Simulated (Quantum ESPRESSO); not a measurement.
# The band structure of CdCl₂

A single layer of CdCl₂ with a hexagonal cell, 2.9 Å from its lowest to its highest nuclei; a = 3.905 Å in the plane. The bands below were calculated in Quantum ESPRESSO with the PBE functional (a plane-wave cutoff of 1279 eV). Dots are the computed points. Zero is the top of the valence band.

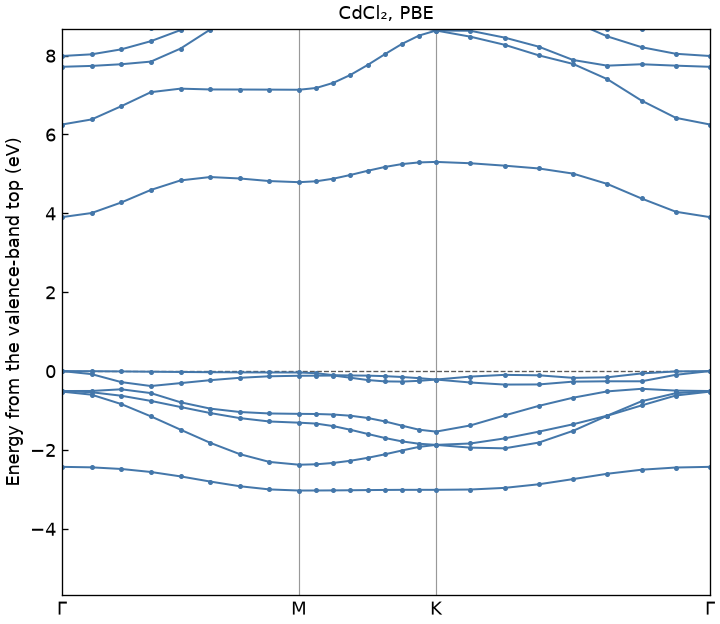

Both band edges lie at Γ on this path. The smallest gap on the path, 3.90 eV, is a vertical one to within 0.01 eV. The uppermost set of filled bands, six in number, spans 3.0 eV on these lines. PBE as a rule gives too small a gap, so the measured one is probably larger. Spin–orbit coupling isn't included.

Wall times in the study that this comes from, which may hold more runs than are used here (Quantum ESPRESSO's pw.x, PBE, CdCl2, 3 atoms, cutoff 94 Ry), all on 4 MPI ranks of Arm Neoverse V1, shared host:

| run | k-mesh | wall time |
| --- | --- | --- |
| SCF | 9×9×1 | 33 s |
| bands at fixed density | – | 23 s |

Each time is that of one step. Some steps read the files of earlier runs, which need not all be listed here.

[This study's Quantum ESPRESSO runs used version 7.5.]
